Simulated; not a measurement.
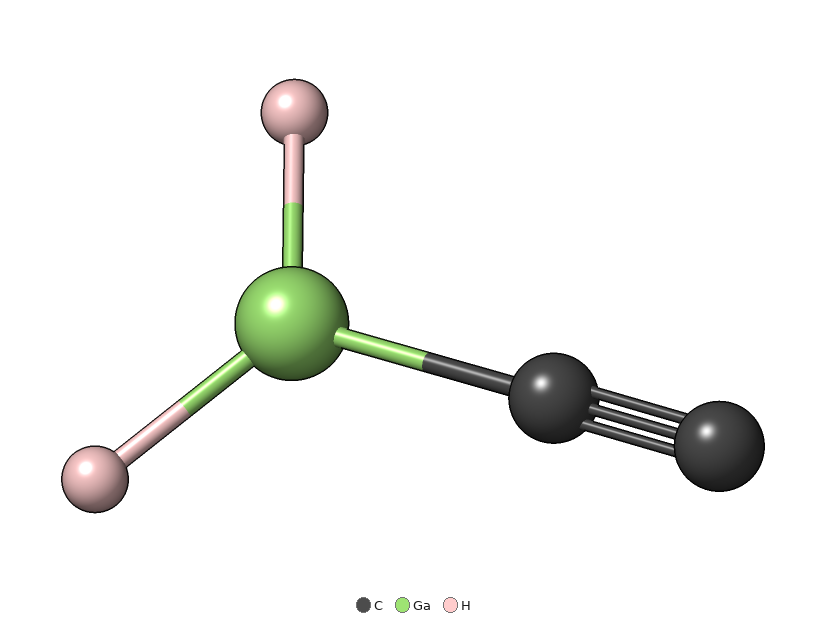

Charge 0, doublet. The computed structure is the end point of a PBE0-D4/def2-TZVP optimisation. No frequency run is at hand to confirm it as a minimum. Method: UKS B3LYP-D4/def2-TZVPP.

What does the calculation give?

The species is C₂H₂Ga (`[C]#[C][GaH2]`).
- ⟨S²⟩ of the determinant: 0.771

Time and hardware: the B3LYP-D4/def2-TZVPP run behind this (5 atoms in its input) needed 11 s of wall time on 2 threads of Arm Neoverse V1. The host was shared, so the time is rough. The program was a development build.
